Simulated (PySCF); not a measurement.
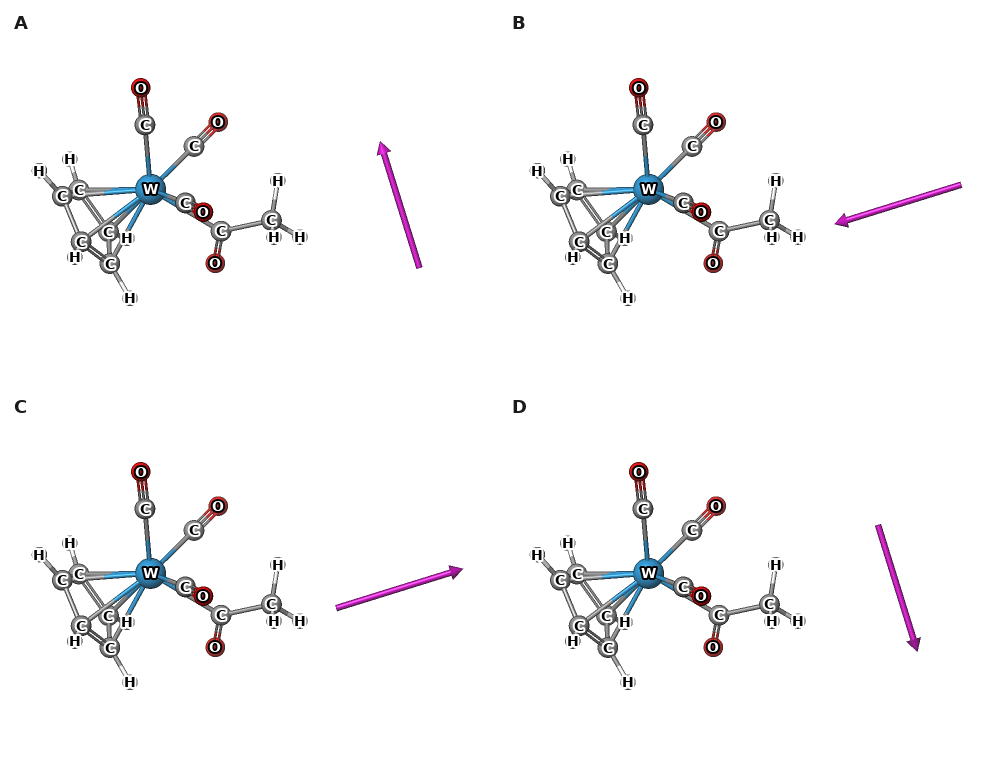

The same molecule four times, each with an arrow. The species is neutral and a spin singlet. The computed structure is the end point of a PBE0-D3(BJ)/def2-SVP optimisation. No frequency run is at hand to confirm it as a minimum. Method: B3LYP/def2-SVPD, gas phase, core potentials on W (PySCF 2.14.0).

Which arrow points along the dipole moment, from the negative to the positive end?

Answer. B. The dipole moment is 3.06 D.

Cost: the TDDFT B3LYP/def2-SVPD run behind this (23 atoms in its input) took 2.1 min on 2 threads of AMD EPYC 9R45, with a peak memory of 3.1 GiB. The host was shared with other jobs.
